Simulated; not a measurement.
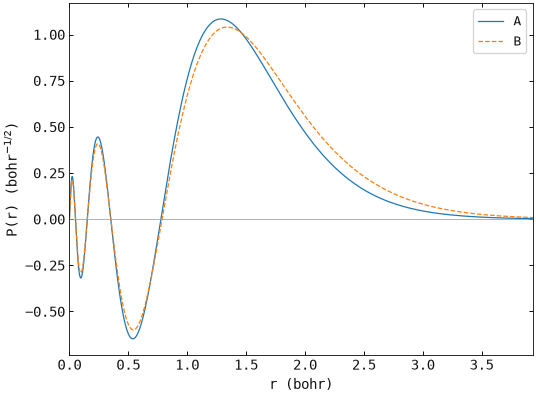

Two charge states of neptunium were computed: Np¹³⁺ in [Xe] 4f14 5d9 6s2 6p1 (5d3/2: 4, 5d5/2: 5, 6p1/2: 1); Np⁹⁺ in [Xe] 4f14 5d10 6s1 6p5 (6p1/2: 2, 6p3/2: 3). Method: Dirac Kohn-Sham, PBE, spin-unpolarised, spherical densities, finite nucleus; computed with the in-house radial solver.

The plot shows P(r) = r R(r) of the 6p1/2 orbital in both runs (large components where relativistic).

Assign A and B.

A is Np¹³⁺ in [Xe] 4f14 5d9 6s2 6p1 (5d3/2: 4, 5d5/2: 5, 6p1/2: 1) (⟨r⟩ = 1.32 bohr, eigenvalue −208.5 eV); B is Np⁹⁺ in [Xe] 4f14 5d10 6s1 6p5 (6p1/2: 2, 6p3/2: 3) (⟨r⟩ = 1.40 bohr, eigenvalue −143.3 eV). Fewer electrons screen less, so the orbital shrinks.

Of two timed runs behind this, the shorter needed 0.15 s of wall time and the longer 0.16 s, on one thread (processor not recorded).
